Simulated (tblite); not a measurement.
**Run report: C4H2F6O, frequency calculation**

System: C4H2F6O, SMILES C=C(OC(F)(F)F)C(F)(F)F.
Method: GFN2-xTB harmonic vibrations, gas phase (tblite 0.8.0).

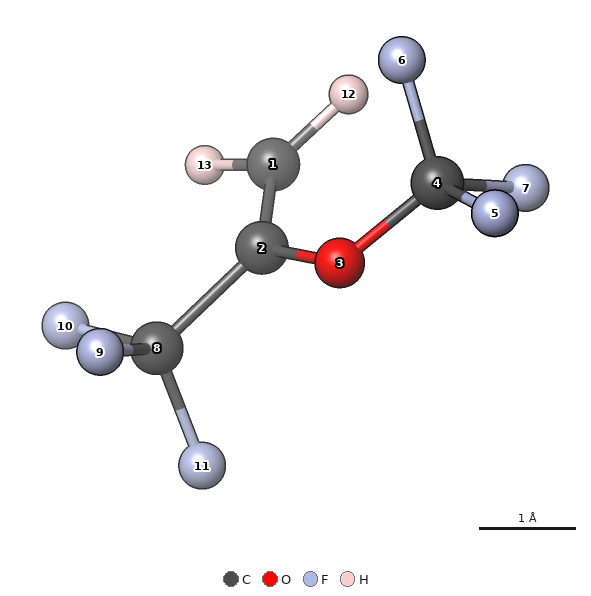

The input geometry (ball-and-stick view, seen at a tilt; atoms are numbered from 1 in the order of the input). Bond lengths as drawn: C–C 1.32 to 1.52 Å, C–F 1.32 to 1.34 Å, C–H 1.07 to 1.08 Å and C–O 1.33 to 1.39 Å.

The input
```
{"job": {"kind": "ir", "xc": "GFN2-xTB", "basis": "xTB"}, "charge": 0, "multiplicity": 1}
C     -0.466481    -0.329964    -1.331346
C     -0.417723    -0.040570    -0.045169
O      0.700334     0.185011     0.748592
C      1.910859     0.173900     0.193425
F      2.806984     0.446208     1.123561
F      2.055967     1.077172    -0.784645
F      2.238239    -1.006802    -0.347692
C     -1.652458     0.075720     0.833196
F     -1.635106     1.180540     1.578267
F     -2.770669     0.107797     0.102205
F     -1.763445    -0.963864     1.667063
H      0.408296    -0.425999    -1.948781
H     -1.419185    -0.478663    -1.806403
```

The first line tells a small driver script what to run in tblite; the rest is the geometry in Å.

Hardware: 1 CPU thread, shared host.

Command:
```bash
OMP_NUM_THREADS=1 python <driver script> task.json out
```

Output
```
mode    cm-1     km/mol
  1      23.2      0.40
  2      39.2      1.18
  3      96.9      1.45
  4     121.8      3.65
  5     191.0      0.42
  6     214.2      0.71
  7     310.4      0.34
  8     334.4      1.50
  9     390.4      0.32
 10     401.6     13.72
 11     446.8      9.98
 12     490.7      2.03
 13     531.7     41.21
 14     549.7     25.62
 15     573.6     47.01
 16     626.6      2.11
 17     648.3      5.35
 18     713.5      0.65
 19     789.0      4.64
 20     854.0     24.74
 21     905.0     13.23
 22     977.5     32.91
 23    1040.0    234.94
 24    1076.8    432.84
 25    1090.9    234.57
 26    1099.3    299.82
 27    1133.6    336.74
 28    1186.3    687.06
 29    1241.2    135.53
 30    1387.9      6.86
 31    1723.4     94.55
 32    3131.8      7.40
 33    3164.9      0.78
```

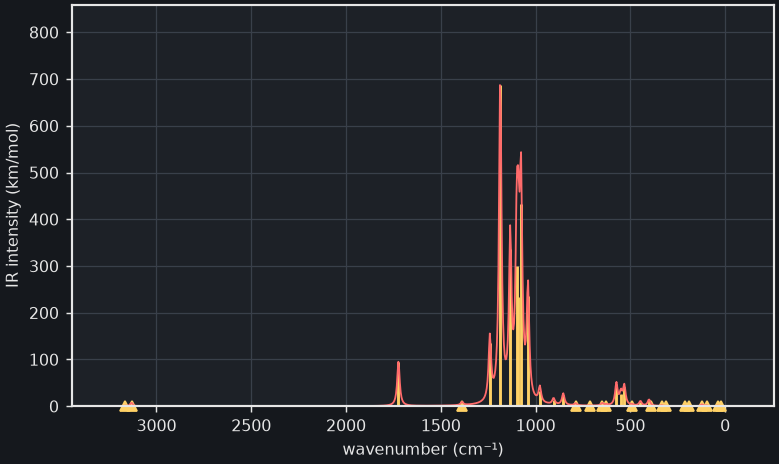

Harmonic infrared spectrum, unscaled: sticks (degenerate modes added up, dark ones marked on the axis) with a Lorentzian envelope of 16 cm⁻¹ full width, scaled to the tallest stick. 33 modes from 23 to 3165 cm⁻¹, none imaginary. The strongest line is at 1186 cm⁻¹ (687 km/mol).

Summary

```json
{"quantity": "outcome", "value": "converged"}
{"quantity": "total energy", "value": "−1143.9932 eV"}
{"quantity": "zero-point energy", "value": "39.3210 kcal/mol"}
{"quantity": "wall time", "value": "1.2 s"}
{"quantity": "peak memory", "value": "0.18 GiB"}
```

Hardware used: one thread of Intel Xeon at 2.5 GHz. The machine was shared with other jobs.
